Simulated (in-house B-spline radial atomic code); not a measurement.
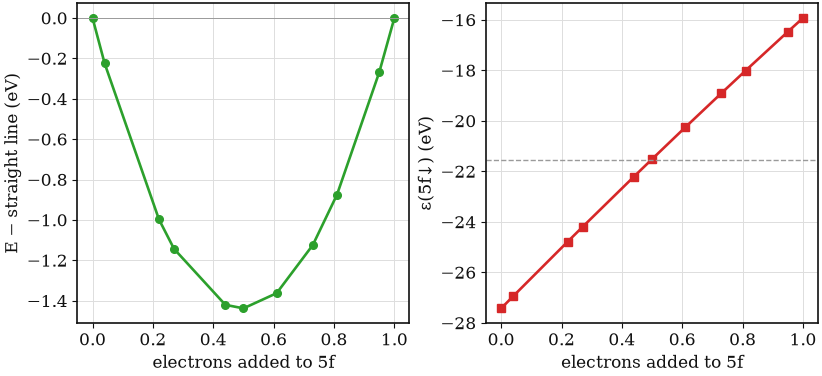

All numbers are computed, not measured: scalar-relativistic (spin-free one-electron X2C) Hartree-Fock (fractional occupations), spin-polarised, spherical fractional occupations, Fermi nucleus, basis-set limit (an in-house B-spline radial code). The occupation of the 5f shell is varied from Es³⁺ ([Rn] 5f10 (high spin)) to Es²⁺ ([Rn] 5f11 (high spin)), with spherical fractional occupations. The plot shows the total energy less the straight line between the end points, and the eigenvalue of 5f↓ (the dashed line is minus the energy to take the whole electron out).

**What does the shape say about the method?**

The curve is convex (below the straight line), with the largest deviation among the points computed, −1.44 eV, at 0.5. The end points differ by 21.6 eV, the energy to take the electron out. The eigenvalue, which is the slope of the energy (Janak's theorem), moves from −27.4 eV at 0 to −15.9 eV at 1; for a straight line it would stay constant, and a parabola would sag by an eighth of this change, scaled to a whole electron, 1.44 eV. Hartree-Fock is convex here because the fraction is spread over the degenerate orbitals of the shell. Exact exchange at spherical fractional occupations leaves self-interaction in partly filled shells, which adds to the curvature.

Cost: 11 timed runs behind this needed 0.41 to 0.49 s of wall time each (median 0.45 s), on one thread (processor not recorded).
